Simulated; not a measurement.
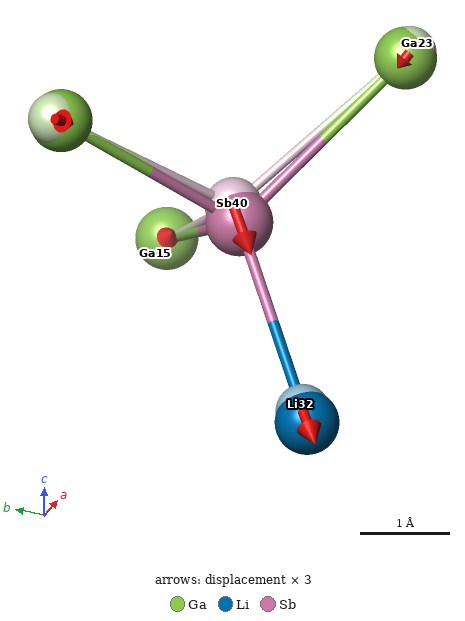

This is a relaxation of a defect cell of composition Ga31LiSb32. The starting structure is drawn faded, the final one solid; red arrows show the displacements, 3 times their true length.

The picture is a ball-and-stick view of the atoms within 4.2 Å of the atom that moves most (axes of the cell of the calculation (origin shifted)), seen from a free direction.

Method: DFT, PBEsol, PAW, plane waves. Set-up: plane-wave cutoff 420 eV; k-point mesh 1 × 1 × 1; mesh shifted by (0.25, 0.25, 0.25); collinear spin; atoms relaxed in a fixed cell; force threshold 0.03 eV/Å; at most 80 steps.

Which element moves most?

Antimony: up to 0.22 Å, against 0.16 Å for lithium.

What did the optimiser do to the structure, and how much energy did it gain?

Over 4 geometry steps the energy falls by 0.347 eV per cell of the calculation. Largest force component: 0.63 eV/Å at the start, 0.0089 eV/Å at the end. The largest move is that of a Sb atom, 0.22 Å along [−1 −1 −1]. Largest moves by element: Sb 0.22 Å, Li 0.16 Å, Ga 0.12 Å. The lattice vectors keep their values. Among the contacts that change: Li–Sb 2.658 → 2.597 Å, Ga–Sb 2.665 → 2.634 Å, Ga–Sb 2.642 → 2.634 Å. Bond angles that change, for instance: Ga–Sb–Li 108.9° → 114.3°, Ga–Sb–Ga 109.7° → 104.3°, Ga–Sb–Ga 108.8° → 104.3°. Cost: 17 s on 1 × NVIDIA GB300 Max-Q with 8 threads of Arm Neoverse-V2, peak memory 2.6 GiB.
